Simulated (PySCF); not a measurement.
# C6H6 (Benzvalene): levels of theory compared

Aim: a comparison of 3 runs (HF/STO-3G, HF/3-21G, B3LYP/6-31G*) of C6H6 (Benzvalene). Input form: a Python script.

The calculation is run with PySCF 2.14.0.

### 1 The structure to begin with

The species is C6H6 (12 atoms), meant as a singlet with charge 0. As SMILES, `C1=CC2C3C1C23`. The C4–H10 distance was set to 1.391 Å, away from the relaxed value.

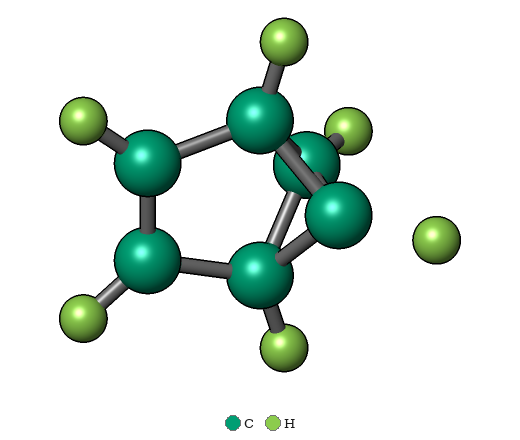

The structure, seen from a chosen angle (carbon teal, hydrogen green).

### 2 A single-point energy at HF/STO-3G (run 1)

The input, job.py:

```python
from pyscf import gto

mol = gto.M(
    atom='''
C     -0.783854    -1.352691    -0.512451
C     -0.342044    -1.429491     0.739459
C      0.132446    -0.059461     1.079049
C      0.632386     0.610919    -0.185981
C     -0.574954     0.063609    -0.922321
C     -0.693824     0.948199     0.303559
H     -1.208184    -2.110481    -1.140771
H     -0.308894    -2.266851     1.407929
H      0.550126     0.179979     2.045319
H      1.770030     1.326540    -0.544110
H     -0.845674     0.422469    -1.903871
H     -1.215214     1.850799     0.543219
''',
    basis='sto-3g',
    spin=0,
    charge=0,
    max_memory=1860,
    verbose=4,
)

calc0 = mol.RHF()
calc0.conv_tol = 1e-10
calc0.kernel()
if not calc0.converged:
    calc0 = calc0.newton().run(calc0.mo_coeff, calc0.mo_occ)

e_tot = calc0.e_tot
print('Final energy', e_tot)
```

Started as:

```sh
$ OMP_NUM_THREADS=1 python job.py
```

Log:

```text
PySCF version 2.14.0

[... 66 lines left out ...]
converged SCF energy = -227.727841180106
Final energy -227.7278411801061
```

It took 1.2 s on 1 thread of Intel Xeon at 2.70GHz, shared host; peak memory 0.12 GiB.

### 3 The energy at HF/3-21G (run 2)

The input, input.py:

```python
from pyscf import gto, scf

system = gto.M(
    atom='''
C     -0.783854    -1.352691    -0.512451
C     -0.342044    -1.429491     0.739459
C      0.132446    -0.059461     1.079049
C      0.632386     0.610919    -0.185981
C     -0.574954     0.063609    -0.922321
C     -0.693824     0.948199     0.303559
H     -1.208184    -2.110481    -1.140771
H     -0.308894    -2.266851     1.407929
H      0.550126     0.179979     2.045319
H      1.770030     1.326540    -0.544110
H     -0.845674     0.422469    -1.903871
H     -1.215214     1.850799     0.543219
''',
    basis='3-21g',
    verbose=3,
    max_memory=1860,
    charge=0,
)

mf = scf.RHF(system)
mf.conv_tol = 1e-10
mf.kernel()
if not mf.converged:
    mf = mf.newton().run(mf.mo_coeff, mf.mo_occ)

e_tot = mf.e_tot
print('E = %.10f Eh' % e_tot)
```

Started as:

```sh
$ OMP_NUM_THREADS=1 python input.py
```

Log:

```text
converged SCF energy = -229.220309057452
E = -229.2203090575 Eh
```

Run time: 1.1 s. Hardware: 1 thread of Intel Xeon at 2.70GHz, shared host; peak memory 0.12 GiB.

### 4 The energy at B3LYP/6-31G(d) (spherical functions) (run 3)

The input, calc.py:

```python
from pyscf import gto, dft

molecule = gto.M(
    atom='''
C   -0.783854  -1.352691  -0.512451
C   -0.342044  -1.429491   0.739459
C    0.132446  -0.059461   1.079049
C    0.632386   0.610919  -0.185981
C   -0.574954   0.063609  -0.922321
C   -0.693824   0.948199   0.303559
H   -1.208184  -2.110481  -1.140771
H   -0.308894  -2.266851   1.407929
H    0.550126   0.179979   2.045319
H    1.770030   1.326540  -0.544110
H   -0.845674   0.422469  -1.903871
H   -1.215214   1.850799   0.543219
''',
    basis='6-31g*',
    verbose=3,
    max_memory=1860,
)

calc0 = dft.RKS(molecule, xc='b3lyp')
calc0.grids.level = 5
calc0.conv_tol = 1e-10
calc0.kernel()
if not calc0.converged:
    calc0 = calc0.newton().run(calc0.mo_coeff, calc0.mo_occ)

etot = calc0.e_tot
print('Final energy', etot)
```

Started as:

```sh
$ OMP_NUM_THREADS=1 python calc.py
```

Log:

```text
converged SCF energy = -232.078508885361
Final energy -232.07850888536137
```

Run time: 34 s. Hardware: 1 thread of Intel Xeon at 2.70GHz, shared host; peak memory 0.49 GiB.

### 5 All runs side by side

```tsv
run	level	integration grid	energy (Eh)	dipole moment (D)	HOMO energy (eV)	LUMO energy (eV)	wall time
1	HF/STO-3G	–	-227.727841	0.78	-7.13	8.43	1.2 s
2	HF/3-21G	–	-229.220309	0.85	-8.57	4.78	1.1 s
3	B3LYP/6-31G* (spherical functions)	5	-232.078509	0.65	-5.78	0.55	34 s
```

### 6 Outcome

| quantity | value |
| --- | --- |
| run 3: total energy | -232.07851 Eh |
| run 3: dipole moment | 0.65 D |
| run 3: HOMO energy | -5.78 eV |
| run 3: LUMO energy | 0.55 eV |
| run 3: HOMO–LUMO gap | 6.33 eV |

**Reading.** The dipole moment (its size) runs from 0.65 D (B3LYP/6-31G*) to 0.85 D (HF/3-21G). The two ends differ in method and basis. The HOMO–LUMO gap runs from 6.33 eV (B3LYP/6-31G*) to 15.56 eV (HF/STO-3G). In run 1 the basis is minimal, so the values are rough. All runs together took 36 s, the longest 34 s.
